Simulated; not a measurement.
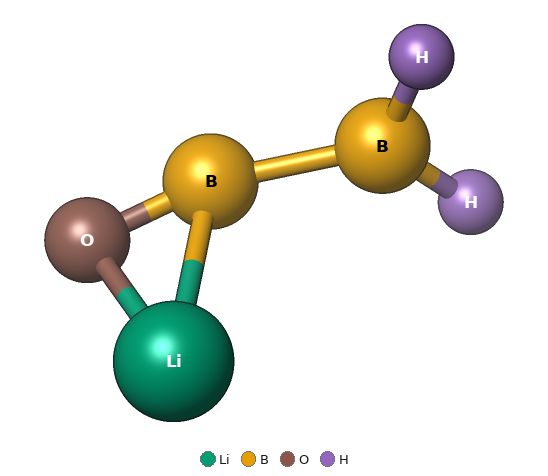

The species is neutral and a spin doublet. The computed structure is the end point of a PBE0-D4/def2-TZVP optimisation. No frequency run is at hand to confirm it as a minimum. Properties computed with UKS PBE0-D4/def2-TZVPP.

What is the HOMO energy (Kohn–Sham orbital)?

Answer. −4.90 eV.

What is the ⟨S²⟩ of the determinant?

Answer. 0.753.

Time and hardware: the PBE0-D4/def2-TZVPP run behind this (6 atoms in its input) needed 2.2 s of wall time on 2 threads of Arm Neoverse V2. The host was shared with other jobs. The program was a development build.
